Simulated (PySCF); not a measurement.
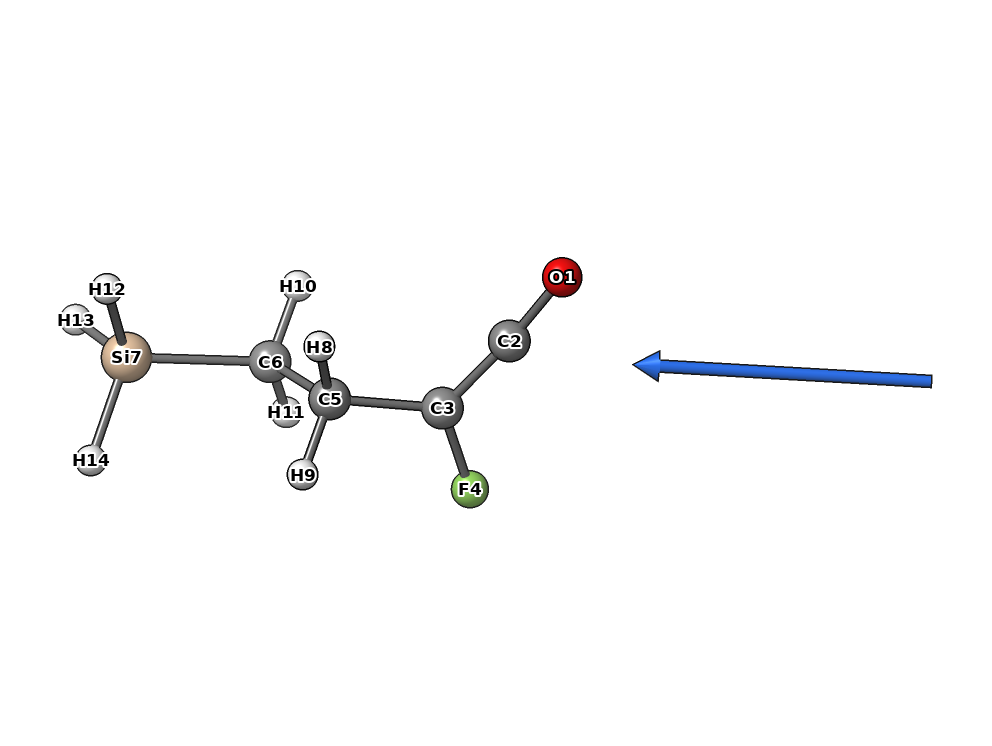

The arrow beside the molecule shows the direction of the dipole moment, from the negative to the positive end (its length means nothing). The geometry was computed by an optimisation with GFN2-xTB. No frequency run is at hand to confirm it as a minimum. Method: CAM-B3LYP/def2-SVPD, gas phase (PySCF 2.14.0).

Estimate the dipole moment.

Answer. 1.63 D; it points from the side of O1 to the side of H13 (the outermost atoms at the two ends).

The geometry is semi-empirical. Around Si such bond lengths and angles can be off by a tenth of an ångström or more and by several degrees, and values that hang on the shape move with them.

The TDDFT CAM-B3LYP/def2-SVPD run behind this (14 atoms in its input) took 50 s of wall time on one thread of Arm Neoverse V1, with a peak memory of 0.92 GiB. The host was shared with other jobs, which can slow a run.
